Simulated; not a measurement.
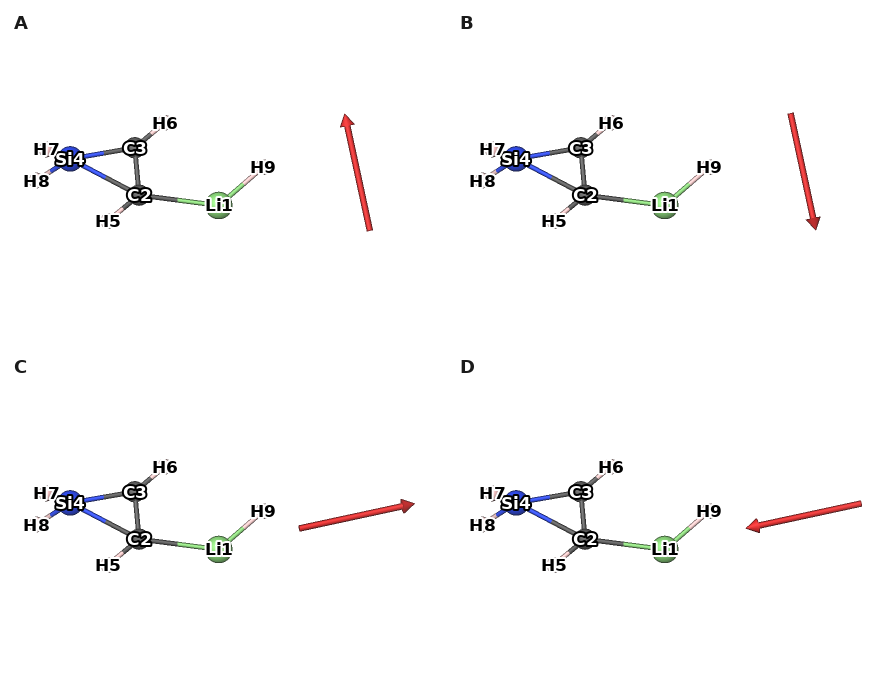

The same molecule four times, each with an arrow. The geometry was computed by an optimisation with PBE0-D4/def2-TZVP. No frequency run is at hand to confirm it as a minimum. Properties computed with RKS PBE0-D4/def2-TZVP.

Which arrow points along the dipole moment, from the negative to the positive end?

D. The dipole moment is 8.27 D; it points from the side of H9 to the side of H7, H8 (the outermost atoms at the two ends).

The PBE0-D4/def2-TZVP run behind this (9 atoms in its input) took 44 s (wall time) on 2 threads of Arm Neoverse V1. The host was shared with other jobs. The program was a development build.
